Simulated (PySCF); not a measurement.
```xyz
10
charge 0, multiplicity 1
C    -1.3166   -0.4906    0.3080
C    -0.8497    0.7472    0.0483
O     0.4960    1.0093   -0.0438
C     1.3558   -0.0129   -0.1661
H    -2.4414   -0.6830    0.2497
H    -0.5940   -1.3339    0.5080
H    -1.3904    1.6763   -0.0300
H     2.4068    0.3227   -0.1276
H     1.1670   -0.4201   -1.2975
H     1.1819   -0.9024    0.5845
```

Geometry: a distorted geometry made from a computed GFN2-xTB structure, not a minimum.

What structure does this define?

It has 10 atoms: 3 carbon, 6 hydrogen and 1 oxygen (C₃H₆O). Its SMILES string is `C=COC`. It has no ring. Among its groups: ether, alkene. Coordination: 2 C trigonal planar; 1 O bent; 1 C tetrahedral.

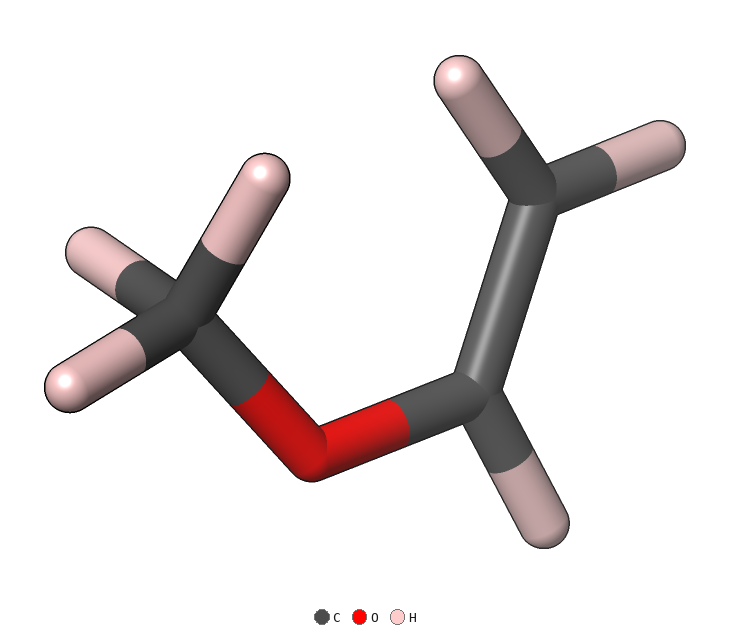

Time and hardware: the PBE0/pcSseg-1 NMR shielding run behind this (10 atoms in its input) took 4.4 s of wall time on one thread (processor not recorded).
